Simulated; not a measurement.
# CuO: single-point calculation

The run: single-point calculation of CuO (R-3m, 4 atoms in the cell). Method and program: DFT PBE+U, scalar-relativistic, plane waves, PAW, Ueff = 4 eV on Cu d.

The structure was built on a prototype by a generator; it need not be a known phase. The run did not end well. It belongs to a series of runs on one base structure; here: volume fm: 1.1 V/V0.

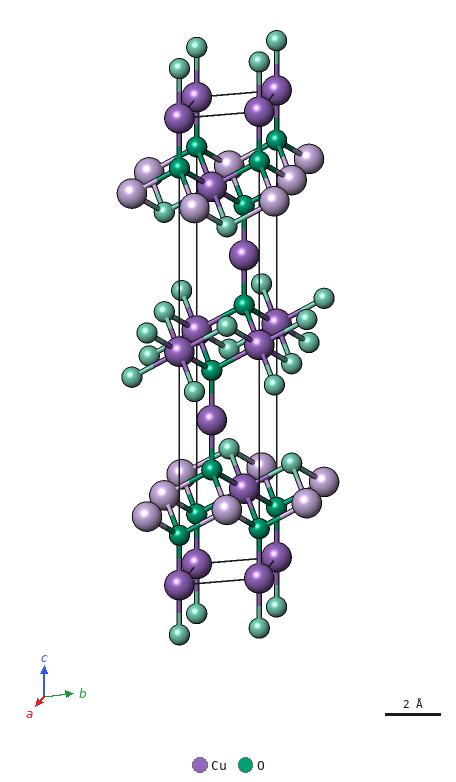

*The input geometry (ball-and-stick view of the cell 3 times as large as that of the calculation, set on its symmetry axes, seen slightly off an axis; neighbours outside the cell are drawn fainter). An atom can appear more than once, as a periodic image.*

Near neighbours in the periodic cell (some may lie outside the picture): Cu has 2 O at 1.90 Å; Cu has 6 O at 2.09 Å; O has 4 Cu at 1.90 to 2.09 Å.

### Outcome

- outcome: stopped at the time limit
- space group (tolerance 0.01 Å): R-3m (166)
- hardware: 1 thread of Arm Neoverse V1, 24 GiB of memory available, shared host
- wall time: 2.5 min
- peak memory: 1.5 GiB

### What went wrong

The run was cut off by its time limit, so the output is incomplete. The electronic state found may not be the lowest one.

### Input file
```yaml
crystal:
  lattice:
    - [1.5524262095, 0.8962936899, 5.9487458103]
    - [-1.5524262095, 0.8962936899, 5.9487458103]
    - [0.0, -1.7925873799, 5.9487458103]
  atoms:
    - { symbol: Cu, position: [0.0, 0.0, 0.0] }
    - { symbol: Cu, position: [0.5, 0.5, 0.5], spin: 1.0 }
    - { symbol: O, position: [0.1065872859, 0.1065872859, 0.1065872859] }
    - { symbol: O, position: [0.8934127141, 0.8934127141, 0.8934127141] }
basis:
  ecutwfc: 420
kpoints:
  mp_grid: { grid: [18, 18, 18] }
hamiltonian:
  xc: pbe
  hubbard: { sites: [{ species: Cu, l: d, u_eff: 4.0 }] }
scf:
  occupations: { method: gaussian, width: 0.1 }
output:
  forces: true
  stress: true
  eigenvalues: true
  populations: true
magnetization:
  spin_polarized: true
```

Launch command:
```bash
dft run input.yaml --threads 1 --pin off --max-ram 2560MiB --backend cpu --events-out ev --progress --plain --runs-dir out
```

### The program's output
```
basis.fft_grid_basis auto: the FFT boxes are laid along the combinations [[1, 0, -1], [0, 1, -1], [0, 0, 1]] of the cell's own vectors, 3.105, 3.105 and 6.213 Å long. The dense box has 24×24×45 points. Along the cell's own vectors, as sized, it would have 45×45×45, 3.52 times as many. Of the 12 symmetry operations that the crystal satisfies within crystal.symmetry.tolerance (time reversal apart; of a slab, those that keep its plane) the dense box along the cell's own vectors carries 12, and the one as laid loses 8 of those. basis.fft_grid_basis: typed keeps the cell's own vectors: state it where this run's energies or levels are differenced outside the engine with another run's, or held beside a run that keeps those vectors.
Cu: projections on atomic orbitals take those of the free atom [Ne] 3s2 3p6 3d10 4s1, of charge +0.00 (hamiltonian.pseudopotentials.projection_atoms); the dataset's partial waves leave at most 2.0e-6 of an orbital's norm unspanned inside its sphere
O: projections on atomic orbitals take those of the free atom [He] 2s2 2p4, of charge +0.00 (hamiltonian.pseudopotentials.projection_atoms); the dataset's partial waves leave at most 1.9e-8 of an orbital's norm unspanned inside its sphere
Engine: dft, aarch64-unknown-linux-gnu
Pseudopotentials: kind: paw
Pseudopotential: Cu, paw, valence charge 19, recommended cutoff 420 eV (normal), Cu.paw
Pseudopotential: O, paw, valence charge 6, recommended cutoff 420 eV (normal), O.paw
Functional definition: PBE
  parameter kappa = 0.804
  parameter beta = 0.06672455060314922
  exchange = pbe_x(kappa = kappa, mu = beta*pi^2/3)
  correlation = pbe_c(beta = beta)
Crystal: 4 atoms, lattice volume = 49.664 Å³
Basis set: ecut = 420 eV, 979 PW (Γ), FFT grids on a1−a3, a2−a3, a3, exchange–correlation on 48×48×90 points (8 copies of the dense FFT grid, shifted against one another)
Bands: 31, of which v1, the nominal top of the filled ones, is band 25 counted from 1 (24 counted from 0)
Symmetry: 12 space group operations
Space group: R-3m (ITA 166), of the structure as read, at distance tolerance 3.7e-5 Å
Magnetic group: BNS 166.97 (UNI 1327), of the structure as read, at distance tolerance 3.7e-5 Å
k-points: 580 of 5832
Non-local potential: Cu, projectors of the file, l = 0: 3, l = 1: 2, l = 2: 3, l = 3: 1
Non-local potential: O, projectors of the file, l = 0: 2, l = 1: 2, l = 2: 1
PAW form: soft (Blöchl's): semilocal exchange-correlation on the pseudo side does not see the compensation charge
PAW one-centre angular grid: Cu, 590 points (default); XC on 64 Gauss nodes
PAW one-centre angular grid: O, 110 points (default); XC on 64 Gauss nodes
Initial density: superposition of atomic densities (chi_scale 0.1, normalization cell, long waves kept (reshape's long-wave potential 0.46 eV rms))
Starting moments: Σ|m| = 1 μB on 1 of 4 sites
Initial wavefunctions: pseudopotential atomic-orbital guess
Functional: x = pbe(κ = 0.804, μ = 0.2195149727645171), c = pbe(β = 0.06672455060314922)
SCF iter   1: F=—  HF=-14380.385833 eV  |F-HF|=—  |Δ(HF+E_count)|=         —  Δρ=6.41e-2 (↑6.41e-2 ↓5.86e-2)  dr2=5.05e0  dr2_m=7.19e-1  M=0.640 μB ∫|m|=0.645 μB  β_m=0.30  ethr=3.10e-3  ⟨swp⟩=4.9  Hψ=125331  notcnv=0
preconditioner: auto → Kerker (q_TF=auto, 2.731 Å⁻¹)  [metal: Δε(μ)=0.002 eV  Ē_g=12.165 eV  σ=0.100 eV  W_gap=0.01  n_scr=22 (ndim 8)  ℏωp=30.7 eV  f_vac=0.030  D(μ)=3.16/eV (n_scr^D=30)]
spin=Collinear: Kerker preconditioning applied to the charge; magnetization (m = ρ↑ − ρ↓) channel mixes plain (no charge-response kernel on spin).
SCF iter   2: F=—  HF=-14379.942659 eV  |F-HF|=—  |Δ(HF+E_count)|=   4.43e-1  Δρ=3.49e-2 (↑3.49e-2 ↓2.52e-2)  dr2=1.69e0  dr2_m=1.89e-1  M=0.910 μB ∫|m|=0.915 μB  β_m=0.30  ethr=3.10e-3  ⟨swp⟩=2.0  Hψ=64958  notcnv=0  defer=1428
SCF iter   3: F=—  HF=-14379.986145 eV  |F-HF|=—  |Δ(HF+E_count)|=   4.35e-2  Δρ=1.95e-2 (↑1.95e-2 ↓1.80e-2)  dr2=7.16e-1  dr2_m=9.36e-2  M=1.100 μB ∫|m|=1.106 μB  β_m=0.30  ethr=3.10e-3  ⟨swp⟩=2.0  Hψ=50264  notcnv=0  defer=1397
SCF iter   4: F=—  HF=-14380.005598 eV  |F-HF|=—  |Δ(HF+E_count)|=   1.95e-2  Δρ=1.77e-2 (↑1.77e-2 ↓1.41e-2)  dr2=3.17e-1  dr2_m=8.48e-2  M=1.328 μB ∫|m|=1.336 μB  β_m=1.00  ethr=1.43e-3  ⟨swp⟩=2.3  Hψ=51745  notcnv=0  defer=1397
SCF iter   5: F=—  HF=-14380.002735 eV  |F-HF|=—  |Δ(HF+E_count)|=   2.86e-3  Δρ=1.98e-2 (↑1.17e-2 ↓1.98e-2)  dr2=2.49e-1  dr2_m=3.01e-2  M=1.457 μB ∫|m|=1.484 μB  β_m=0.30  ethr=6.35e-4  ⟨swp⟩=2.1  Hψ=64985  notcnv=0  defer=1436
SCF iter   6: F=—  HF=-14380.041970 eV  |F-HF|=—  |Δ(HF+E_count)|=   3.92e-2  Δρ=9.64e-3 (↑8.99e-3 ↓9.64e-3)  dr2=4.61e-2  dr2_m=2.36e-2  M=1.562 μB ∫|m|=1.591 μB  β_m=1.00  ethr=4.99e-4  ⟨swp⟩=1.6  Hψ=37199  notcnv=0  defer=1436
SCF iter   7: F=—  HF=-14380.106474 eV  |F-HF|=—  |Δ(HF+E_count)|=   6.45e-2  Δρ=2.46e-2 (↑6.90e-3 ↓2.46e-2)  dr2=4.88e-1  dr2_m=3.79e-2  M=1.552 μB ∫|m|=1.594 μB  β_m=0.30  ethr=9.21e-5  ⟨swp⟩=2.4  Hψ=65835  notcnv=0  defer=1449
SCF iter   8: F=—  HF=-14380.079609 eV  |F-HF|=—  |Δ(HF+E_count)|=   2.69e-2  Δρ=6.28e-3 (↑6.28e-3 ↓5.11e-3)  dr2=3.00e-2  dr2_m=6.90e-3  M=1.655 μB ∫|m|=1.697 μB  β_m=1.00  ethr=9.21e-5  ⟨swp⟩=2.1  Hψ=58597  notcnv=0  defer=1477
SCF iter   9: F=—  HF=-14380.088316 eV  |F-HF|=—  |Δ(HF+E_count)|=   8.71e-3  Δρ=4.93e-3 (↑4.93e-3 ↓4.61e-3)  dr2=4.14e-3  dr2_m=8.50e-3  M=1.730 μB ∫|m|=1.777 μB  β_m=1.00  ethr=6.00e-5  ⟨swp⟩=1.0  Hψ=39278  notcnv=0  defer=1472
SCF iter  10: F=—  HF=-14380.099062 eV  |F-HF|=—  |Δ(HF+E_count)|=   1.07e-2  Δρ=6.19e-3 (↑2.73e-3 ↓6.19e-3)  dr2=1.85e-2  dr2_m=4.84e-3  M=1.777 μB ∫|m|=1.828 μB  β_m=1.00  ethr=8.28e-6  ⟨swp⟩=2.0  Hψ=56780  notcnv=0  defer=1472
SCF iter  11: F=—  HF=-14380.107411 eV  |F-HF|=—  |Δ(HF+E_count)|=   8.35e-3  Δρ=3.48e-3 (↑1.88e-3 ↓3.48e-3)  dr2=1.00e-2  dr2_m=1.09e-3  M=1.806 μB ∫|m|=1.860 μB  β_m=1.00  ethr=8.28e-6  ⟨swp⟩=2.0  Hψ=58788  notcnv=0  defer=1472
SCF iter  12: F=—  HF=-14380.114185 eV  |F-HF|=—  |Δ(HF+E_count)|=   6.77e-3  Δρ=3.38e-3 (↑1.81e-3 ↓3.38e-3)  dr2=9.97e-3  dr2_m=7.62e-4  M=1.829 μB ∫|m|=1.885 μB  β_m=0.30  ethr=8.28e-6  ⟨swp⟩=1.0  Hψ=34604  notcnv=0  defer=1472
Mixer restart at iter 12: flushing history
spin-set hold released at iteration 12 (site moments contracting): the magnetisation degrees of freedom join the quasi-Newton model from the next iteration; the mixer history was flushed
SCF iter  13: F=—  HF=-14380.119495 eV  |F-HF|=—  |Δ(HF+E_count)|=   5.31e-3  Δρ=1.55e-3 (↑1.10e-3 ↓1.55e-3)  dr2=1.75e-3  dr2_m=5.32e-4  M=1.838 μB ∫|m|=1.896 μB  β_m=0.54  ethr=8.28e-6  ⟨swp⟩=2.0  Hψ=58262  notcnv=0  defer=1472
SCF iter  14: F=—  HF=-14380.128393 eV  |F-HF|=—  |Δ(HF+E_count)|=   8.90e-3  Δρ=7.96e-3 (↑1.99e-3 ↓7.96e-3)  dr2=3.39e-2  dr2_m=6.50e-3  M=1.878 μB ∫|m|=1.938 μB  β_m=0.11  ethr=3.49e-6  ⟨swp⟩=2.0  Hψ=68816  notcnv=0  defer=1478  recentre
SCF iter  15: F=—  HF=-14380.123285 eV  |F-HF|=—  |Δ(HF+E_count)|=   5.11e-3  Δρ=1.15e-3 (↑9.75e-4 ↓1.15e-3)  dr2=5.53e-4  dr2_m=4.24e-4  M=1.851 μB ∫|m|=1.910 μB  β_m=0.37  ethr=3.49e-6  ⟨swp⟩=2.0  Hψ=68031  notcnv=0  defer=1487
SCF iter  16: F=—  HF=-14380.125924 eV  |F-HF|=—  |Δ(HF+E_count)|=   2.64e-3  Δρ=8.01e-4 (↑2.37e-4 ↓8.01e-4)  dr2=1.80e-4  dr2_m=8.60e-5  M=1.881 μB ∫|m|=1.945 μB  β_m=0.68  ethr=1.11e-6  ⟨swp⟩=2.0  Hψ=64080  notcnv=0  defer=1488
SCF iter  17: F=—  HF=-14380.125997 eV  |F-HF|=—  |Δ(HF+E_count)|=   7.29e-5  Δρ=8.05e-4 (↑1.95e-4 ↓8.05e-4)  dr2=2.17e-4  dr2_m=6.81e-5  M=1.880 μB ∫|m|=1.945 μB  β_m=0.84  ethr=3.59e-7  ⟨swp⟩=2.3  Hψ=49845  notcnv=0  defer=1488
SCF iter  18: F=—  HF=-14380.126053 eV  |F-HF|=—  |Δ(HF+E_count)|=   5.60e-5  Δρ=7.32e-4 (↑2.69e-4 ↓7.32e-4)  dr2=3.01e-4  dr2_m=3.64e-5  M=1.880 μB ∫|m|=1.946 μB  β_m=0.63  ethr=3.59e-7  ⟨swp⟩=2.0  Hψ=52520  notcnv=0  defer=1488
SCF iter  19: F=—  HF=-14380.125998 eV  |F-HF|=—  |Δ(HF+E_count)|=   5.56e-5  Δρ=1.11e-4 (↑6.71e-5 ↓1.11e-4)  dr2=2.61e-6  dr2_m=2.81e-6  M=1.881 μB ∫|m|=1.947 μB  β_m=0.73  ethr=3.59e-7  ⟨swp⟩=2.0  Hψ=51601  notcnv=0  defer=1488
SCF iter  20: F=—  HF=-14380.126004 eV  |F-HF|=—  |Δ(HF+E_count)|=   6.67e-6  Δρ=1.08e-4 (↑4.62e-5 ↓1.08e-4)  dr2=7.86e-6  dr2_m=1.18e-6  M=1.882 μB ∫|m|=1.948 μB  β_m=0.73  ethr=5.22e-9  ⟨swp⟩=2.0  Hψ=57973  notcnv=0  defer=1488
SCF iter  21: F=—  HF=-14380.126004 eV  |F-HF|=—  |Δ(HF+E_count)|=   1.07e-7  Δρ=4.75e-5 (↑2.08e-5 ↓4.75e-5)  dr2=2.69e-6  dr2_m=1.14e-7  M=1.882 μB ∫|m|=1.948 μB  β_m=0.72  ethr=5.22e-9  ⟨swp⟩=2.3  Hψ=50122  notcnv=0  defer=1488
SCF iter  22: F=—  HF=-14380.126004 eV  |F-HF|=—  |Δ(HF+E_count)|=   1.25e-7  Δρ=2.81e-5 (↑1.15e-5 ↓2.81e-5)  dr2=7.38e-7  dr2_m=4.97e-8  M=1.882 μB ∫|m|=1.948 μB  β_m=0.67  ethr=5.22e-9  ⟨swp⟩=1.0  Hψ=34288  notcnv=0  defer=1488
```

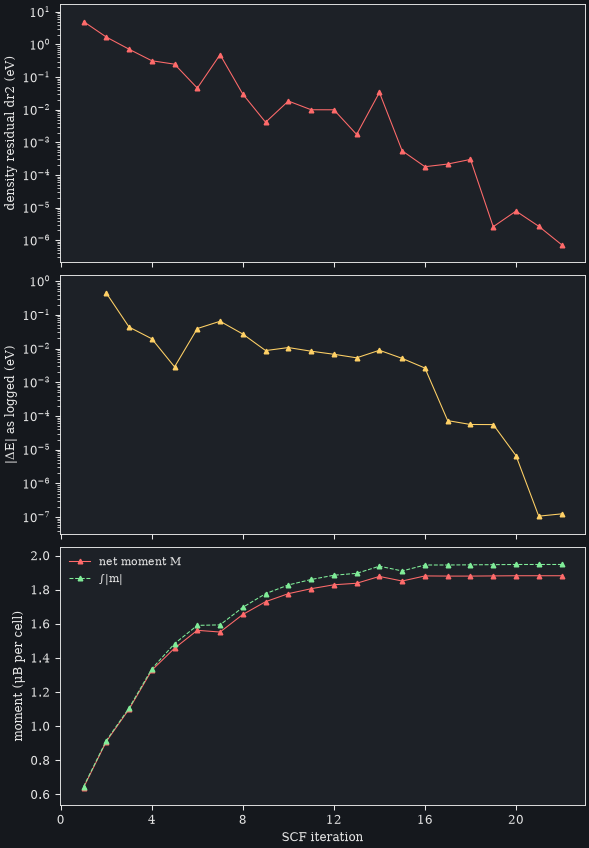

*Convergence of the self-consistent field: density residual dr2, size of the energy change and magnetic moment against the SCF iteration.*

The run ended after 22 iterations. The net moment goes from 0.6 to 1.9 μB per cell.

```
Error: SIGTERM received: cancelled by the caller after 22 completed SCF iterations
```
